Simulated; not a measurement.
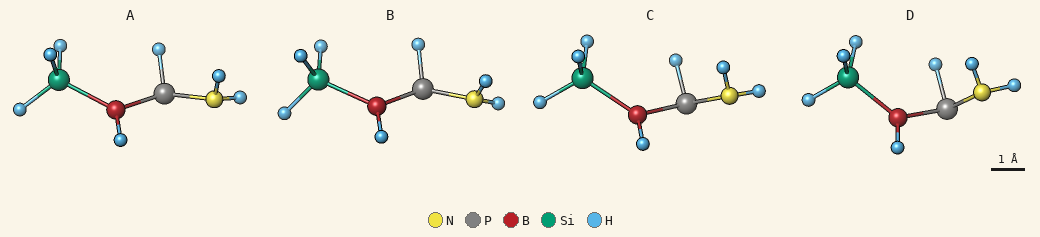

4 geometries from one relaxation of BSiPNH$_{7}$ (coarse preliminary run), in shuffled order. A ball-and-stick model, seen at a tilt.

The start comes from a force field.

Computed with RKS PBE-D4/def2-SVP. (force threshold 0.03 eV/Å; at most 200 steps)

### Order the frames from highest to lowest energy.

D, C, A, B. They are steps 0, 2, 5, 13, at +101.0 kJ/mol, +33.7 kJ/mol, +5.83 kJ/mol relative to the last. The largest move after the best rigid fit is that of an H atom, 1.16 Å. Largest moves by element: H 1.16 Å, P 0.79 Å, N 0.52 Å, B 0.49 Å, Si 0.35 Å. Near-neighbour distances that change, for instance: B–P 1.908 → 1.808 Å, H–N 1.120 → 1.023 Å, N–P 1.797 → 1.703 Å, H–Si 1.423 → 1.512 Å. Among the angles between lasting bonds that change: N–P–B 92.8° → 118.4°, N–P–H 93.8° → 111.8°, B–P–H 95.1° → 112.0°. The energy falls by 101.0 kJ/mol in 11 accepted moves (13 points after the start). Largest force component: 2.7 eV/Å at the start, 0.0084 eV/Å at the end. The line search rejected the trial steps at points 7, 12 of the run, counted from 0.

Run time: the run behind this (11 atoms in its input) took 29 s of wall time on 2 threads of Arm Neoverse V1. Launch command: `dft run in.yaml --threads 2 --pin off --events-out ev --progress --plain --max-ram 4352MiB`. The host was shared, so the time is rough. The program was a development build.
